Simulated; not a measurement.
# Nudged elastic band, with input and output: SnSiH8O (part 2 of 2)

The same run, continued: SnSiH8O; RKS BHLYP-D4/def2-SVP. One setting was made poor on purpose. It belongs to a series of runs on one base structure; here: band between the two ends.

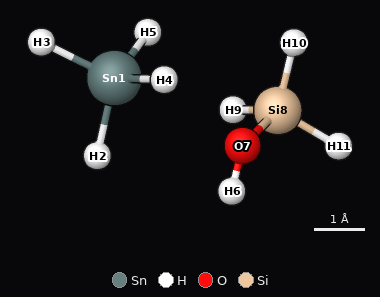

*The starting structure (ball-and-stick view, seen at a tilt; atoms are numbered from 1 in the order of the input). Sticks mark near contacts.*

The last band as extended XYZ, continued:
```
11
Properties=species:S:1:pos:R:3:forces:R:3 image=2 energy=-15879.07194
Sn   -0.6111   -1.5683   -1.5702    0.0017   0.0045  -0.0209
H     1.0409   -1.5366   -1.1400    0.0043   0.0221  -0.0416
H    -0.6709   -1.9123   -3.2438   -0.0379  -0.0485  -0.0143
H    -1.3881   -2.8108   -0.7023    0.0072   0.0091   0.0096
H    -1.3920   -0.0847   -1.2992    0.0254   0.0197  -0.0290
H     1.2972   -0.2536    0.6730   -0.0016   0.0028   0.0311
O     0.4674    0.0764    1.0080    0.0097  -0.0040   0.0376
Si    0.3507    1.6670    1.4624   -0.0011  -0.0190   0.0094
H     0.7598    2.5816    0.3684   -0.0010  -0.0203  -0.0060
H    -1.0639    1.8982    1.8061   -0.0037   0.0036   0.0099
H     1.2099    1.9430    2.6377   -0.0031   0.0299   0.0142
11
Properties=species:S:1:pos:R:3:forces:R:3 image=3 energy=-15878.90816
Sn   -0.6308   -1.5965   -1.3894   -0.0025  -0.0754  -0.0912
H     0.9772   -1.7068   -0.8156   -0.0255   0.0290  -0.0766
H    -0.4492   -1.6835   -3.0854   -0.1191  -0.1377  -0.0973
H    -1.4347   -2.9494   -0.7368   -0.0589  -0.0798  -0.0846
H    -1.5707   -0.2199   -1.0602    0.0966  -0.0036  -0.0196
H     1.2776   -0.2305    0.4786    0.0618   0.0879   0.0685
O     0.4541    0.1883    0.7123    0.0087  -0.0155   0.1348
Si    0.3743    1.7175    1.3327    0.0165   0.0369   0.0602
H     0.7844    2.7411    0.3421    0.0183  -0.0005   0.0108
H    -1.0371    1.9234    1.7041    0.0047   0.0444   0.0324
H     1.2548    1.8166    2.5178   -0.0006   0.1144   0.0625
11
Properties=species:S:1:pos:R:3:forces:R:3 image=4 energy=-15878.44119
Sn   -0.6137   -1.4752   -1.1808    0.0836  -0.2859  -0.1384
H     1.0149   -1.7601   -0.5608   -0.2874  -0.0979  -0.2126
H    -0.2245   -1.4506   -2.8409   -0.1777  -0.1841  -0.2186
H    -1.3578   -2.8746   -0.5543   -0.1788  -0.1958  -0.1912
H    -1.7766   -0.2211   -0.9799    0.2594  -0.1089   0.0597
H     1.1606   -0.4009    0.3350    0.0690   0.4446   0.2787
O     0.4278    0.2161    0.4170    0.0905   0.0815   0.1639
Si    0.3655    1.6844    1.1778    0.0574   0.1012   0.0896
H     0.7670    2.7604    0.2484    0.0341   0.0703   0.0433
H    -1.0349    1.8819    1.5972    0.0210   0.0323   0.0176
H     1.2716    1.6398    2.3416    0.0290   0.1427   0.1079
11
Properties=species:S:1:pos:R:3:forces:R:3 image=5 energy=-15877.48550
Sn   -0.6851   -1.2542   -1.0522   -0.0026  -0.0021  -0.0032
H     1.2266   -1.6964   -0.3443   -0.0020  -0.0013   0.0003
H    -0.0809   -1.3490   -2.6409   -0.0009  -0.0008  -0.0008
H    -1.2416   -2.7023   -0.3512    0.0036  -0.0008   0.0025
H    -1.9829   -0.1297   -1.0435    0.0011   0.0021   0.0008
H     1.0891   -0.7658    0.1249    0.0014   0.0017  -0.0043
O     0.3590    0.1412    0.2899   -0.0007   0.0032   0.0056
Si    0.3347    1.6129    1.0745    0.0003  -0.0019  -0.0020
H     0.7727    2.6991    0.1689    0.0019   0.0002   0.0012
H    -1.0411    1.8958    1.5388   -0.0009   0.0000  -0.0018
H     1.2495    1.5485    2.2352   -0.0014  -0.0004   0.0018
11
Properties=species:S:1:pos:R:3:forces:R:3 image=6 energy=-15878.46689
Sn   -0.7957   -1.0883   -1.0015   -0.2631   0.4166   0.0976
H     1.4262   -1.7871   -0.2545    0.5053  -0.1912   0.1553
H    -0.0400   -1.3174   -2.5204    0.0881   0.1448   0.2554
H    -1.1817   -2.5960   -0.2866    0.1828   0.2472   0.0995
H    -2.1525   -0.0986   -1.1225   -0.4195   0.0745  -0.1719
H     1.3110   -1.0941    0.0735    0.5480  -0.7786  -0.1575
O     0.2068    0.1809    0.2247   -0.3660   0.0918  -0.1584
Si    0.2861    1.6089    1.0261   -0.1296  -0.0319  -0.0759
H     0.7749    2.6971    0.1418   -0.0333   0.0022  -0.0025
H    -1.0558    1.9704    1.5377   -0.0461   0.1236   0.0604
H     1.2207    1.5243    2.1817   -0.0668  -0.0990  -0.1019
11
Properties=species:S:1:pos:R:3:forces:R:3 image=7 energy=-15878.96468
Sn   -0.9227   -0.9829   -0.9978   -0.0792   0.0697  -0.0028
H     1.6984   -1.9957   -0.1792    0.1778  -0.1212   0.0265
H    -0.0330   -1.2179   -2.4295    0.0018   0.0808   0.0467
H    -1.1870   -2.4556   -0.1867    0.0081   0.0843   0.0467
H    -2.3495   -0.0956   -1.2381   -0.1261   0.0018  -0.0660
H     1.5403   -1.3144    0.1053    0.1486  -0.1320   0.0061
O     0.1283    0.1996    0.1941   -0.0487   0.0134  -0.0194
Si    0.2490    1.6231    0.9878   -0.0274  -0.0001  -0.0123
H     0.7610    2.6962    0.0983   -0.0203   0.0021  -0.0079
H    -1.0716    2.0510    1.5160   -0.0139   0.0331   0.0060
H     1.1866    1.4921    2.1300   -0.0208  -0.0320  -0.0234
11
Properties=species:S:1:pos:R:3:forces:R:3 image=8 energy=-15879.06399
Sn   -1.0399   -0.9163   -1.0007   -0.0076   0.0048  -0.0003
H     2.0553   -2.1733   -0.0267    0.0251  -0.0103   0.0072
H    -0.1289   -1.1368   -2.4185   -0.0062   0.0083  -0.0008
H    -1.3145   -2.3644   -0.1557   -0.0066   0.0053  -0.0007
H    -2.4717   -0.0334   -1.2727   -0.0084   0.0040  -0.0015
H     1.7768   -1.5052    0.1862    0.0164  -0.0118   0.0034
O     0.0761    0.1899    0.1949   -0.0027   0.0005  -0.0009
Si    0.2243    1.6368    0.9406   -0.0028  -0.0015  -0.0016
H     0.7261    2.6788    0.0086   -0.0020  -0.0012  -0.0023
H    -1.0818    2.1039    1.4759   -0.0026   0.0022  -0.0016
H     1.1780    1.5202    2.0682   -0.0026  -0.0003  -0.0009
11
Properties=species:S:1:pos:R:3:forces:R:3 image=9 energy=-15879.07046
Sn   -1.1520   -0.8820   -1.0468   -0.0010   0.0002  -0.0008
H     2.3177   -2.0967    0.2891    0.0010   0.0004   0.0010
H    -0.2618   -1.1649   -2.4667   -0.0008   0.0012  -0.0006
H    -1.5334   -2.3058   -0.2018    0.0004  -0.0005  -0.0009
H    -2.5156    0.1048   -1.3163   -0.0007   0.0000   0.0010
H     1.8703   -1.4917    0.3505    0.0001   0.0000   0.0008
O     0.0505    0.1314    0.1482    0.0005  -0.0012   0.0010
Si    0.2556    1.5789    0.8821   -0.0002   0.0003  -0.0003
H     0.6869    2.6212   -0.0846    0.0006  -0.0004  -0.0006
H    -1.0077    2.0473    1.5109    0.0001   0.0003  -0.0006
H     1.2894    1.4576    1.9354    0.0000  -0.0003   0.0000
11
Properties=species:S:1:pos:R:3:forces:R:3 image=10 energy=-15879.07044
Sn   -1.1717   -0.8546   -1.1128   -0.0083   0.0069  -0.0098
H     2.2951   -2.0897    0.5872   -0.0030   0.0023  -0.0004
H    -0.2646   -1.1495   -2.5197    0.0045  -0.0040   0.0041
H    -1.6176   -2.2735   -0.2917    0.0055   0.0013   0.0008
H    -2.4971    0.1775   -1.4026   -0.0031   0.0009   0.0046
H     1.8130   -1.5101    0.5449    0.0030  -0.0023   0.0009
O     0.0383    0.1074    0.1167    0.0038   0.0009   0.0039
Si    0.2887    1.5521    0.8435   -0.0062  -0.0050  -0.0053
H     0.4843    2.6347   -0.1557    0.0018  -0.0008   0.0002
H    -0.8664    1.9357    1.6963    0.0009  -0.0008   0.0000
H     1.4977    1.4702    1.6940    0.0011   0.0006   0.0011
```

This output came from the following input.

Input:
```yaml
crystal:
  periodic: [false, false, false]
  atoms:
    - { symbol: Sn, position_ang: [-0.513408, -1.310613, -1.580191] }
    - { symbol: H, position_ang: [1.191902, -1.33273, -1.592078] }
    - { symbol: H, position_ang: [-1.048401, -1.865852, -3.111458] }
    - { symbol: H, position_ang: [-1.128114, -2.355056, -0.388008] }
    - { symbol: H, position_ang: [-1.09202, 0.277649, -1.368976] }
    - { symbol: H, position_ang: [1.501036, -0.425643, 1.119582] }
    - { symbol: O, position_ang: [0.586528, -0.154863, 1.097358] }
    - { symbol: Si, position_ang: [0.217221, 1.439781, 1.388223] }
    - { symbol: H, position_ang: [0.765793, 2.323214, 0.331273] }
    - { symbol: H, position_ang: [-1.254161, 1.527886, 1.411661] }
    - { symbol: H, position_ang: [0.773522, 1.876327, 2.692714] }
basis:
  gaussian: { orbitals: def2-SVP }
hamiltonian:
  xc: { name: BHLYP }
  dispersion: d4
neb:
  order_check: false
  images: 9
  f_tol: 0.05
  max_iterations: 60
  initial_path: linear
  final_atoms:
    - { symbol: Sn, position_ang: [-1.05246312, -0.83397991, -1.24023654] }
    - { symbol: H, position_ang: [2.51247341, -1.87581846, 0.38452426] }
    - { symbol: H, position_ang: [-0.10070683, -0.84584746, -2.64855655] }
    - { symbol: H, position_ang: [-1.34242439, -2.38596669, -0.6127926] }
    - { symbol: H, position_ang: [-2.48390574, 0.07091357, -1.4350016] }
    - { symbol: H, position_ang: [1.96761462, -1.35337589, 0.40151546] }
    - { symbol: O, position_ang: [0.02436605, 0.09544632, 0.13008639] }
    - { symbol: Si, position_ang: [0.09858165, 1.45619345, 1.03609127] }
    - { symbol: H, position_ang: [0.18068323, 2.67096287, 0.18385027] }
    - { symbol: H, position_ang: [-1.10304282, 1.59729173, 1.89915564] }
    - { symbol: H, position_ang: [1.29872193, 1.40428047, 1.901464] }
```

Launch command:
```bash
dft run input.yaml --threads 2 --pin off --max-ram 3072MiB --backend cpu --events-out ev --progress --plain --runs-dir out
```

Summary:

| quantity | value |
| --- | --- |
| outcome | converged |
| highest image above the start | 1.655 eV |
| highest image above the end | 1.585 eV |
| hardware | 2 threads of Intel Xeon (Sapphire Rapids), 16 GiB of memory available, shared host |
| wall time | 13 min (CPU time 24 min) |
| peak memory | 0.25 GiB |

Remarks:

A deliberately poor setting: straight start. Whether the highest image is a saddle point, and of what order, was not checked.
